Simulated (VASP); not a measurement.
# NaCl in VASP: how settings move the PBE single point

The PBE single point of NaCl built on the rocksalt prototype, under +3.0 % equal strain in all directions is repeated with altered inputs. Which of them can be trusted?

The runs shown are made with VASP 6.6.1. PAW datasets, plane waves. Computed at 0 K without zero-point motion; spin polarisation is off.

### 1 The structure to begin with

The cell comes from an earlier relaxation with r2SCAN in another program.

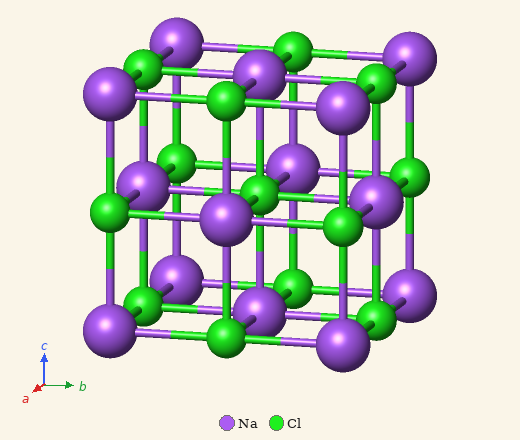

View slightly off an axis; sodium purple, chlorine green. The conventional cell is drawn.

Structure file:

```cif
data_structure
_symmetry_space_group_name_H-M 'P 1'
_symmetry_Int_Tables_number 1
_cell_length_a 4.0825
_cell_length_b 4.0825
_cell_length_c 4.0825
_cell_angle_alpha 60.000
_cell_angle_beta 60.000
_cell_angle_gamma 60.000
_cell_volume 48.11
loop_
_atom_site_label
_atom_site_type_symbol
_atom_site_fract_x
_atom_site_fract_y
_atom_site_fract_z
_atom_site_occupancy
Na1 Na 0.00000 0.00000 0.00000 1
Cl1 Cl 0.50000 0.50000 0.50000 1
```

### 2 Reference

INCAR

```
ENCUT = 520.000000
SIGMA = 0.020000
EDIFF = 1.00e-07
GGA = PE
PREC = Accurate
IBRION = -1
ISIF = 2
ISMEAR = -1
NBANDS = 14
NELM = 120
NSW = 0
LASPH = .TRUE.
LCHARG = .TRUE.
LELF = .TRUE.
LWAVE = .FALSE.
LREAL = .FALSE.
```

KPOINTS

```
KPOINTS created by Atomic Simulation Environment
0
Gamma
8 8 8
0 0 0
```

POSCAR

```
Na Cl
 1.0000000000000000
     0.0000000000000000    2.8867797900999999    2.8867797900999999
     2.8867797900999999    0.0000000000000000    2.8867797900999999
     2.8867797900999999    2.8867797900999999    0.0000000000000000
 Na  Cl
   1   1
Cartesian
  0.0000000000000000  0.0000000000000000  0.0000000000000000
  2.8867797900999999  2.8867797900999999  2.8867797900999999
```

A file KPOINTS_OPT adds named points for the levels; it doesn't enter the self-consistent loop.

Potentials: the recommended PBE PAW datasets, 14 valence electrons.

Command:

```
> mpirun -np 1 vasp_std
```

The closing lines of the self-consistent loop in OSZICAR:

```text
DAV:  13    -0.677265549078E+01   -0.73140E-06   -0.44066E-07   956   0.451E-03    0.255E-03
DAV:  14    -0.677265533957E+01    0.15120E-06   -0.25473E-08   748   0.975E-04    0.217E-04
DAV:  15    -0.677265531802E+01    0.21551E-07   -0.24495E-09   550   0.411E-04
   1 F= -.67726553E+01 E0= -.67726553E+01  d E =-.153626E-12
```

Run time: 17 s. Hardware: 1 MPI rank of Intel Xeon Platinum 8488C, shared host; peak memory 0.18 GiB.

It gives: energy (σ→0) -6.7727 eV, pressure -0.91 GPa, gap on the mesh 4.85 eV.

### 3 Altered input 1

Edit INCAR of step 2 so:

```diff
@@ -12,5 +12,6 @@
 LASPH = .TRUE.
-LCHARG = .TRUE.
-LELF = .TRUE.
+LCHARG = .FALSE.
 LWAVE = .FALSE.
 LREAL = .FALSE.
+AMIX = 0.2
+BMIX = 0.0001
```

KPOINTS is that of step 2.

POSCAR is that of step 2.

Command:

```
> mpirun -np 1 vasp_std
```

Printed to the terminal (iteration lines stand in OSZICAR):

```text
POSCAR found type information on POSCAR NaCl
 POSCAR found :  2 types and       2 ions
 LDA part: xc-table for (Slater+PW92), standard interpolation
 POSCAR, INCAR and KPOINTS ok, starting setup
 FFT: planning ... GRIDC
 FFT: planning ... GRID_SOFT
 FFT: planning ... GRID
 WAVECAR not read
 entering main loop
```

OSZICAR:

```text
N       E                     dE             d eps       ncg     rms          rms(c)
DAV:   1     0.986159866852E+02    0.98616E+02   -0.70719E+03   812   0.990E+02
DAV:   2     0.216232130279E+01   -0.96454E+02   -0.88113E+02   870   0.258E+02
DAV:   3    -0.682944639051E+01   -0.89918E+01   -0.89260E+01  1040   0.736E+01
DAV:   4    -0.698344123665E+01   -0.15399E+00   -0.15390E+00   962   0.105E+01
DAV:   5    -0.698654046876E+01   -0.30992E-02   -0.30990E-02  1052   0.154E+00    0.214E+00
DAV:   6    -0.683008292361E+01    0.15646E+00   -0.13796E-01  1016   0.209E+00    0.172E+00
DAV:   7    -0.676474238141E+01    0.65341E-01   -0.27199E-01  1056   0.286E+00    0.150E+00
DAV:   8    -0.677348548487E+01   -0.87431E-02   -0.18826E-02   902   0.113E+00    0.301E-01
DAV:   9    -0.677252979645E+01    0.95569E-03   -0.21276E-03  1016   0.297E-01    0.844E-02
DAV:  10    -0.677267549265E+01   -0.14570E-03   -0.50666E-04   950   0.132E-01    0.884E-02
DAV:  11    -0.677265424831E+01    0.21244E-04   -0.12792E-04  1052   0.730E-02    0.442E-03
DAV:  12    -0.677265521367E+01   -0.96536E-06   -0.32885E-06   974   0.111E-02    0.354E-03
DAV:  13    -0.677265531522E+01   -0.10156E-06   -0.11683E-07  1046   0.289E-03    0.833E-04
DAV:  14    -0.677265529729E+01    0.17934E-07   -0.18290E-08   922   0.112E-03
   1 F= -.67726553E+01 E0= -.67726553E+01  d E =-.153117E-12
```

OUTCAR, selected sections:

```text
k-points           NKPTS =     29   k-points in BZ     NKDIM =     29   number of bands    NBANDS=     14

   NELECT =      14.0000    total number of electrons

   dimension x,y,z NGX =    30 NGY =   30 NGZ =   30
   dimension x,y,z NGXF=    60 NGYF=   60 NGZF=   60

  energy-cutoff  :      520.00
  volume of cell :       48.11
      direct lattice vectors                 reciprocal lattice vectors
     0.000000000  2.886779790  2.886779790    -0.173203374  0.173203374  0.173203374
     2.886779790  0.000000000  2.886779790     0.173203374 -0.173203374  0.173203374
     2.886779790  2.886779790  0.000000000     0.173203374  0.173203374 -0.173203374

 k-points in reciprocal lattice and weights: KPOINTS created by Atomic Simulation Env
   0.00000000  0.00000000  0.00000000       0.002
   0.12500000  0.00000000  0.00000000       0.016
   0.25000000  0.00000000  0.00000000       0.016
   0.37500000  0.00000000  0.00000000       0.016
   0.50000000  0.00000000  0.00000000       0.008
   0.12500000  0.12500000  0.00000000       0.012
   0.25000000  0.12500000  0.00000000       0.047
   0.37500000  0.12500000  0.00000000       0.047
[... 21 more k-points ...]

 E-fermi :  -0.6121

 k-point     1 :       0.0000    0.0000    0.0000
  band No.  band energies     occupation
      1     -22.0808      2.00000
      2     -22.0808      2.00000
      3     -22.0808      2.00000
      4     -13.6287      2.00000
      5      -1.1174      2.00000
      6      -1.1174      2.00000
      7      -1.1174      2.00000
      8       3.7319      0.00000
      9       9.9220      0.00000
     10       9.9220      0.00000
     11       9.9220      0.00000
     12      11.9942      0.00000
     13      11.9942      0.00000
     14      13.4856      0.00000

 k-point     2 :       0.1250    0.0000    0.0000
  band No.  band energies     occupation
      1     -22.0839      2.00000
      2     -22.0810      2.00000
      3     -22.0810      2.00000
      4     -13.5905      2.00000
      5      -1.4470      2.00000
      6      -1.1523      2.00000
      7      -1.1523      2.00000
      8       4.1990      0.00000
      9       9.3706      0.00000
     10      10.0952      0.00000
     11      10.0953      0.00000
     12      11.7041      0.00000
     13      11.7041      0.00000
     14      14.2923      0.00000

 k-point     3 :       0.2500    0.0000    0.0000
  band No.  band energies     occupation
      1     -22.0912      2.00000
      2     -22.0816      2.00000
      3     -22.0816      2.00000
      4     -13.4961      2.00000
      5      -2.0993      2.00000
      6      -1.2342      2.00000
      7      -1.2342      2.00000
      8       5.1627      0.00000
      9       8.7231      0.00000
     10      10.1297      0.00000
     11      10.1297      0.00000
     12      11.8999      0.00000
     13      11.8999      0.00000
     14      13.9442      0.00000

[... the tables of k-points 4 to 29 left out ...]

  Total       -0.2729055     -0.2729055     -0.2729055     -0.0000000      0.0000000      0.0000000
  in kB       -9.0876571     -9.0876571     -9.0876571     -0.0000000      0.0000000      0.0000000
  external PRESSURE =      -9.0876571 kB  Pullay stress =       0.0000000 kB

 POSITION                                       TOTAL-FORCE (eV/Angst)
 -----------------------------------------------------------------------------------
      0.00000      0.00000      0.00000         0.000000      0.000000      0.000000
      2.88678      2.88678      2.88678        -0.000000     -0.000000     -0.000000
 -----------------------------------------------------------------------------------
    total drift:                                0.000000      0.000000      0.000000

  FREE ENERGIE OF THE ION-ELECTRON SYSTEM (eV)
  ---------------------------------------------------
  free  energy   TOTEN  =        -6.7726552973 eV

  energy  without entropy=       -6.7726552973  energy(sigma->0) =       -6.77265530
```

It took 15 s on 1 MPI rank of Intel Xeon Platinum 8488C, shared host; peak memory 0.16 GiB.

Changed: AMIX = 0.2, BMIX = 0.0001. The run ends normally. Against the reference the energy moves by less than 0.1 meV/atom. The route differs and the result agrees.

### 4 Altered input 2

INCAR

```
ENCUT = 520.000000
SIGMA = 0.020000
GGA = PE
PREC = Accurate
IBRION = -1
ISIF = 2
ISMEAR = -1
NBANDS = 14
NSW = 0
LASPH = .TRUE.
LCHARG = .FALSE.
LWAVE = .FALSE.
LREAL = .FALSE.
IMIX = 1
AMIX = 0.2
EDIFF = 1e-05
NELM = 67
```

KPOINTS is that of step 2.

POSCAR is that of step 2.

Command:

```
> mpirun -np 1 vasp_std
```

Printed to the terminal (iteration lines stand in OSZICAR):

```text
POSCAR found type information on POSCAR NaCl
 POSCAR found :  2 types and       2 ions
 LDA part: xc-table for (Slater+PW92), standard interpolation
 POSCAR, INCAR and KPOINTS ok, starting setup
 FFT: planning ... GRIDC
 FFT: planning ... GRID_SOFT
 FFT: planning ... GRID
 WAVECAR not read
 entering main loop
```

OSZICAR, cut to the lines that bear on the results:

```text
N       E                     dE             d eps       ncg     rms          rms(c)
DAV:   1     0.986159866852E+02    0.98616E+02   -0.70719E+03   812   0.990E+02
DAV:   2     0.216232130279E+01   -0.96454E+02   -0.88113E+02   870   0.258E+02
DAV:   3    -0.682944639051E+01   -0.89918E+01   -0.89260E+01  1040   0.736E+01
DAV:   4    -0.698344123665E+01   -0.15399E+00   -0.15390E+00   962   0.105E+01
DAV:   5    -0.698654046876E+01   -0.30992E-02   -0.30990E-02  1052   0.154E+00    0.214E+00
DAV:   6    -0.685365556087E+01    0.13288E+00   -0.88582E-02  1022   0.165E+00    0.175E+00
DAV:   7    -0.679952450407E+01    0.54131E-01   -0.42387E-02  1072   0.111E+00    0.158E+00
DAV:   8    -0.677845185881E+01    0.21073E-01   -0.16288E-02  1042   0.704E-01    0.138E+00
DAV:   9    -0.677084113933E+01    0.76107E-02   -0.74247E-03  1094   0.483E-01    0.121E+00
DAV:  10    -0.676863077722E+01    0.22104E-02   -0.32102E-03  1046   0.331E-01    0.102E+00
[... 9 lines left out ...]
DAV:  20    -0.677227142448E+01   -0.14118E-03   -0.25686E-05   938   0.377E-02    0.120E-01
DAV:  21    -0.677237560820E+01   -0.10418E-03   -0.18225E-05   926   0.317E-02    0.953E-02
DAV:  22    -0.677245211556E+01   -0.76507E-04   -0.12966E-05   920   0.266E-02    0.755E-02
DAV:  23    -0.677250807752E+01   -0.55962E-04   -0.92398E-06   938   0.224E-02    0.598E-02
DAV:  24    -0.677254887704E+01   -0.40800E-04   -0.65911E-06   926   0.188E-02    0.475E-02
DAV:  25    -0.677257853817E+01   -0.29661E-04   -0.47046E-06   896   0.158E-02    0.378E-02
DAV:  26    -0.677260004847E+01   -0.21510E-04   -0.33592E-06   926   0.133E-02    0.301E-02
DAV:  27    -0.677261560907E+01   -0.15561E-04   -0.23643E-06   814   0.112E-02    0.241E-02
DAV:  28    -0.677262684291E+01   -0.11234E-04   -0.17832E-06   810   0.966E-03    0.193E-02
DAV:  29    -0.677263493952E+01   -0.80966E-05   -0.12008E-06   556   0.813E-03
   1 F= -.67726349E+01 E0= -.67726349E+01  d E =-.130856E-12
```

From OUTCAR:

```text
k-points           NKPTS =     29   k-points in BZ     NKDIM =     29   number of bands    NBANDS=     14

   NELECT =      14.0000    total number of electrons

   dimension x,y,z NGX =    30 NGY =   30 NGZ =   30
   dimension x,y,z NGXF=    60 NGYF=   60 NGZF=   60

  energy-cutoff  :      520.00
  volume of cell :       48.11
      direct lattice vectors                 reciprocal lattice vectors
     0.000000000  2.886779790  2.886779790    -0.173203374  0.173203374  0.173203374
     2.886779790  0.000000000  2.886779790     0.173203374 -0.173203374  0.173203374
     2.886779790  2.886779790  0.000000000     0.173203374  0.173203374 -0.173203374

 k-points in reciprocal lattice and weights: KPOINTS created by Atomic Simulation Env
   0.00000000  0.00000000  0.00000000       0.002
   0.12500000  0.00000000  0.00000000       0.016
   0.25000000  0.00000000  0.00000000       0.016
   0.37500000  0.00000000  0.00000000       0.016
   0.50000000  0.00000000  0.00000000       0.008
   0.12500000  0.12500000  0.00000000       0.012
   0.25000000  0.12500000  0.00000000       0.047
   0.37500000  0.12500000  0.00000000       0.047
[... 21 more k-points ...]

 E-fermi :  -0.6116

 k-point     1 :       0.0000    0.0000    0.0000
  band No.  band energies     occupation
      1     -22.0762      2.00000
      2     -22.0762      2.00000
      3     -22.0762      2.00000
      4     -13.6320      2.00000
      5      -1.1202      2.00000
      6      -1.1202      2.00000
      7      -1.1202      2.00000
      8       3.7255      0.00000
      9       9.9183      0.00000
     10       9.9183      0.00000
     11       9.9183      0.00000
     12      11.9930      0.00000
     13      11.9930      0.00000
     14      13.4705      0.00000

 k-point     2 :       0.1250    0.0000    0.0000
  band No.  band energies     occupation
      1     -22.0793      2.00000
      2     -22.0764      2.00000
      3     -22.0764      2.00000
      4     -13.5938      2.00000
      5      -1.4499      2.00000
      6      -1.1551      2.00000
      7      -1.1551      2.00000
      8       4.1927      0.00000
      9       9.3651      0.00000
     10      10.0916      0.00000
     11      10.0916      0.00000
     12      11.7024      0.00000
     13      11.7024      0.00000
     14      14.2807      0.00000

 k-point     3 :       0.2500    0.0000    0.0000
  band No.  band energies     occupation
      1     -22.0866      2.00000
      2     -22.0770      2.00000
      3     -22.0770      2.00000
      4     -13.4994      2.00000
      5      -2.1024      2.00000
      6      -1.2370      2.00000
      7      -1.2370      2.00000
      8       5.1563      0.00000
      9       8.7163      0.00000
     10      10.1266      0.00000
     11      10.1266      0.00000
     12      11.8974      0.00000
     13      11.8974      0.00000
     14      13.9378      0.00000

[... the tables of k-points 4 to 29 left out ...]

  Total       -0.2583190     -0.2583190     -0.2583190     -0.0000000      0.0000000      0.0000000
  in kB       -8.6019320     -8.6019320     -8.6019320     -0.0000000      0.0000000      0.0000000
  external PRESSURE =      -8.6019320 kB  Pullay stress =       0.0000000 kB

 POSITION                                       TOTAL-FORCE (eV/Angst)
 -----------------------------------------------------------------------------------
      0.00000      0.00000      0.00000         0.000000      0.000000      0.000000
      2.88678      2.88678      2.88678        -0.000000     -0.000000     -0.000000
 -----------------------------------------------------------------------------------
    total drift:                                0.000000      0.000000      0.000000

  FREE ENERGIE OF THE ION-ELECTRON SYSTEM (eV)
  ---------------------------------------------------
  free  energy   TOTEN  =        -6.7726349395 eV

  energy  without entropy=       -6.7726349395  energy(sigma->0) =       -6.77263494
```

Run time: 26 s. Hardware: 1 MPI rank of Intel Xeon Platinum 8488C, shared host; peak memory 0.16 GiB.

Changed: IMIX = 1, AMIX = 0.2, EDIFF = 1e-05, NELM = 67. VASP runs to the end. Against the reference the energy moves by less than 0.1 meV/atom.

### 5 Altered input 3

INCAR

```
ENCUT = 520.000000
SIGMA = 0.020000
EDIFF = 1.00e-07
GGA = PE
IBRION = -1
ISIF = 2
ISMEAR = -1
NBANDS = 14
NSW = 0
LASPH = .TRUE.
LCHARG = .FALSE.
LWAVE = .FALSE.
LREAL = .FALSE.
PREC = Low
NELM = 95
```

KPOINTS is that of step 2.

POSCAR is that of step 2.

Command:

```
> mpirun -np 1 vasp_std
```

Standard output, without the iteration lines:

```text
POSCAR found type information on POSCAR NaCl
 POSCAR found :  2 types and       2 ions
 LDA part: xc-table for (Slater+PW92), standard interpolation
 POSCAR, INCAR and KPOINTS ok, starting setup
 FFT: planning ... GRIDC
 FFT: planning ... GRID_SOFT
 FFT: planning ... GRID
 WAVECAR not read
 entering main loop
```

OSZICAR:

```text
N       E                     dE             d eps       ncg     rms          rms(c)
DAV:   1     0.986213631470E+02    0.98621E+02   -0.70721E+03   812   0.990E+02
DAV:   2     0.216135811173E+01   -0.96460E+02   -0.88119E+02   870   0.258E+02
DAV:   3    -0.683068803617E+01   -0.89920E+01   -0.89263E+01  1040   0.736E+01
DAV:   4    -0.698466397770E+01   -0.15398E+00   -0.15388E+00   962   0.105E+01
DAV:   5    -0.698776248764E+01   -0.30985E-02   -0.30983E-02  1052   0.154E+00    0.214E+00
DAV:   6    -0.678073008247E+01    0.20703E+00   -0.35740E-01  1010   0.328E+00    0.158E+00
DAV:   7    -0.676839116128E+01    0.12339E-01   -0.83746E-02  1046   0.159E+00    0.108E+00
DAV:   8    -0.677457806617E+01   -0.61869E-02   -0.10819E-02   890   0.859E-01    0.289E-01
DAV:   9    -0.677447417963E+01    0.10389E-03   -0.21568E-04  1028   0.110E-01    0.172E-01
DAV:  10    -0.677463074829E+01   -0.15657E-03   -0.42514E-04   932   0.141E-01    0.771E-02
DAV:  11    -0.677461793945E+01    0.12809E-04   -0.21205E-05  1040   0.382E-02    0.220E-02
DAV:  12    -0.677461772547E+01    0.21398E-06   -0.36048E-06   986   0.150E-02    0.158E-03
DAV:  13    -0.677461840152E+01   -0.67605E-06   -0.45056E-07   986   0.454E-03    0.250E-03
DAV:  14    -0.677461827626E+01    0.12526E-06   -0.24659E-08   730   0.966E-04    0.220E-04
DAV:  15    -0.677461825167E+01    0.24596E-07   -0.23882E-09   580   0.406E-04
   1 F= -.67746183E+01 E0= -.67746183E+01  d E =-.175305E-12
```

OUTCAR, selected sections:

```text
k-points           NKPTS =     29   k-points in BZ     NKDIM =     29   number of bands    NBANDS=     14

   NELECT =      14.0000    total number of electrons

   dimension x,y,z NGX =    24 NGY =   24 NGZ =   24
   dimension x,y,z NGXF=    24 NGYF=   24 NGZF=   24

  energy-cutoff  :      520.00
  volume of cell :       48.11
      direct lattice vectors                 reciprocal lattice vectors
     0.000000000  2.886779790  2.886779790    -0.173203374  0.173203374  0.173203374
     2.886779790  0.000000000  2.886779790     0.173203374 -0.173203374  0.173203374
     2.886779790  2.886779790  0.000000000     0.173203374  0.173203374 -0.173203374

 k-points in reciprocal lattice and weights: KPOINTS created by Atomic Simulation Env
   0.00000000  0.00000000  0.00000000       0.002
   0.12500000  0.00000000  0.00000000       0.016
   0.25000000  0.00000000  0.00000000       0.016
   0.37500000  0.00000000  0.00000000       0.016
   0.50000000  0.00000000  0.00000000       0.008
   0.12500000  0.12500000  0.00000000       0.012
   0.25000000  0.12500000  0.00000000       0.047
   0.37500000  0.12500000  0.00000000       0.047
[... 21 more k-points ...]

 E-fermi :  -0.6149

 k-point     1 :       0.0000    0.0000    0.0000
  band No.  band energies     occupation
      1     -22.0819      2.00000
      2     -22.0808      2.00000
      3     -22.0808      2.00000
      4     -13.6287      2.00000
      5      -1.1174      2.00000
      6      -1.1174      2.00000
      7      -1.1174      2.00000
      8       3.7302      0.00000
      9       9.9214      0.00000
     10       9.9214      0.00000
     11       9.9222      0.00000
     12      11.9941      0.00000
     13      11.9941      0.00000
     14      13.4877      0.00000

 k-point     2 :       0.1250    0.0000    0.0000
  band No.  band energies     occupation
      1     -22.0840      2.00000
      2     -22.0820      2.00000
      3     -22.0810      2.00000
      4     -13.5905      2.00000
      5      -1.4471      2.00000
      6      -1.1523      2.00000
      7      -1.1523      2.00000
      8       4.1974      0.00000
      9       9.3704      0.00000
     10      10.0945      0.00000
     11      10.0953      0.00000
     12      11.7031      0.00000
     13      11.7034      0.00000
     14      14.2919      0.00000

 k-point     3 :       0.2500    0.0000    0.0000
  band No.  band energies     occupation
      1     -22.0914      2.00000
      2     -22.0826      2.00000
      3     -22.0816      2.00000
      4     -13.4961      2.00000
      5      -2.0995      2.00000
      6      -1.2342      2.00000
      7      -1.2342      2.00000
      8       5.1612      0.00000
      9       8.7226      0.00000
     10      10.1285      0.00000
     11      10.1287      0.00000
     12      11.8990      0.00000
     13      11.8991      0.00000
     14      13.9407      0.00000

[... the tables of k-points 4 to 29 left out ...]

  Total       -0.2494458     -0.2494458     -0.2494458      0.0000000     -0.0000000      0.0000000
  in kB       -8.3064573     -8.3064573     -8.3064573      0.0000000     -0.0000000      0.0000000
  external PRESSURE =      -8.3064573 kB  Pullay stress =       0.0000000 kB

 POSITION                                       TOTAL-FORCE (eV/Angst)
 -----------------------------------------------------------------------------------
      0.00000      0.00000      0.00000        -0.000000      0.000000      0.000000
      2.88678      2.88678      2.88678         0.000000      0.000000     -0.000000
 -----------------------------------------------------------------------------------
    total drift:                                0.000000     -0.000000      0.000000

  FREE ENERGIE OF THE ION-ELECTRON SYSTEM (eV)
  ---------------------------------------------------
  free  energy   TOTEN  =        -6.7746182517 eV

  energy  without entropy=       -6.7746182517  energy(sigma->0) =       -6.77461825
```

Run time: 5.8 s. Hardware: 1 MPI rank of Intel Xeon Platinum 8488C, shared host; peak memory 0.12 GiB.

Changed: PREC = Low, NELM = 95. VASP runs to the end. Against the reference the energy moves by -1.0 meV/atom.

(Continued in part 2 of 2.)
